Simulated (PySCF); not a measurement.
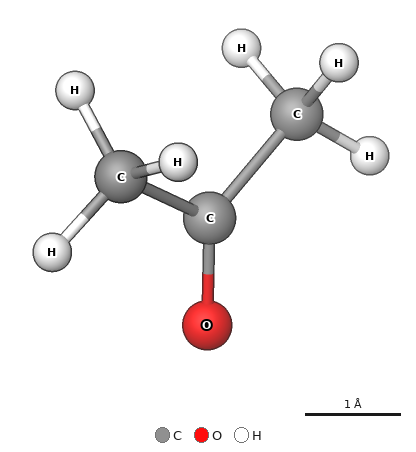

C3H6O, before the relaxation. The picture is a ball-and-stick view, seen from a free direction.

The start comes from GFN2-xTB. Its atoms were then displaced at random by about 0.01 Å.

Theory: PBE0-D3(BJ)/def2-SVP geometry optimisation, gas phase (PySCF).

```xyz
10

C     1.2881   -0.1712   -0.0876
C    -0.0353    0.6029   -0.2568
C    -1.2694   -0.1501    0.2057
O    -0.0545    1.7167   -0.7267
H     1.4977   -0.2329    0.9580
H     1.1711   -1.1467   -0.4963
H     2.0852    0.3802   -0.5910
H    -2.0838    0.5295    0.2929
H    -1.0607   -0.6272    1.1874
H    -1.4879   -0.9222   -0.5067
```

Predict the outcome.

Answer. The energy falls by 2.63 kcal/mol in 5 geometry steps. O4 moves most after the best rigid fit: 0.13 Å. Largest moves by element: O 0.13 Å, H 0.11 Å, C 0.05 Å. Near-neighbour distances that change, for instance: C1–H6 1.064 → 1.100 Å, C1–H5 1.068 → 1.103 Å, C1–C2 1.542 → 1.511 Å, C3–H9 1.111 → 1.101 Å. Bond angles that change, for instance: C2–C1–H6 108.9° → 112.0°, H5–C1–H6 110.2° → 107.1°, C3–C2–O4 124.2° → 121.9°.

Final geometry:

```xyz
10

C     1.2829   -0.1593   -0.1105
C    -0.0195    0.6003   -0.2141
C    -1.2668   -0.1438    0.1992
O    -0.0569    1.7446   -0.5955
H     1.5961   -0.1861    0.9466
H     1.1786   -1.2029   -0.4428
H     2.0597    0.3539   -0.6912
H    -2.1233    0.5415    0.2090
H    -1.1387   -0.6062    1.1904
H    -1.4617   -0.9628   -0.5123
```

After the run, drawn alike:

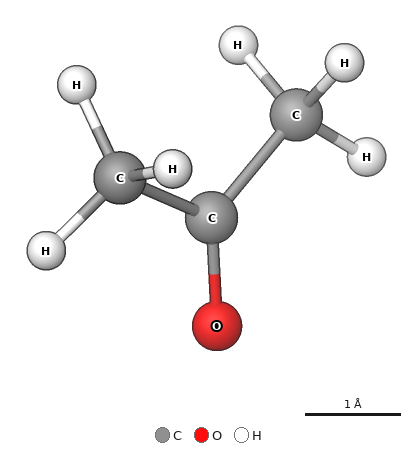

The PBE0-D3(BJ)/def2-SVP geometry optimisation behind this (10 atoms in its input) took 12 s of wall time on one thread of Arm Neoverse V1, with a peak memory of 0.36 GiB. The host was shared with other jobs, which can slow a run.
